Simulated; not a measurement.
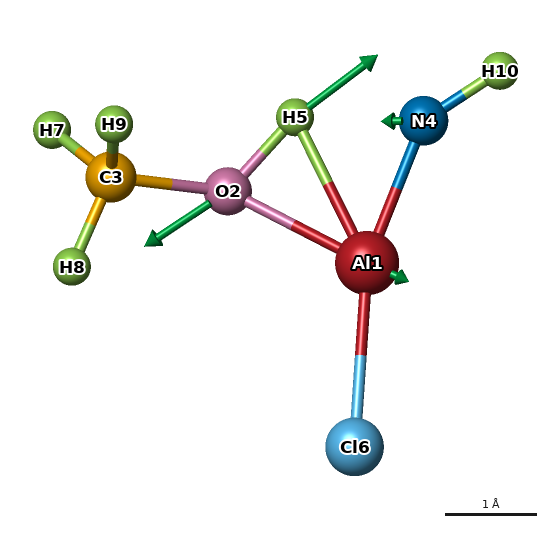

Arrows show the forces on the atoms, 0.8 Å of arrow for 1 eV/Å; forces under a tenth of the largest aren't drawn. Level of theory: PBE0-D4/def2-SVP.

Which bond do the forces act along most?

O2–H5, now 1.107 Å: the forces push its atoms apart, so a first step downhill lengthens it.

List the force components in the frame of the picture (x right, y up, z towards the viewer), in eV/Å.

| atom | Fx | Fy | Fz |
| --- | --- | --- | --- |
| Al1 | 0.24 | −0.11 | 0.10 |
| O2 | −0.91 | −0.60 | −0.19 |
| C3 | 0.00 | 0.00 | 0.00 |
| N4 | −0.30 | 0.00 | −0.09 |
| H5 | 0.96 | 0.73 | 0.18 |
| Cl6 | 0.00 | −0.01 | 0.00 |
| H7 | 0.00 | 0.00 | 0.00 |
| H8 | 0.00 | 0.00 | 0.00 |
| H9 | 0.00 | 0.00 | 0.01 |
| H10 | 0.00 | 0.01 | 0.00 |

Timing: the PBE0-D4/def2-SVP run behind this (10 atoms in its input) needed 57 s of wall time on 4 threads of Arm Neoverse V1. The host was shared, and the program was a development build.
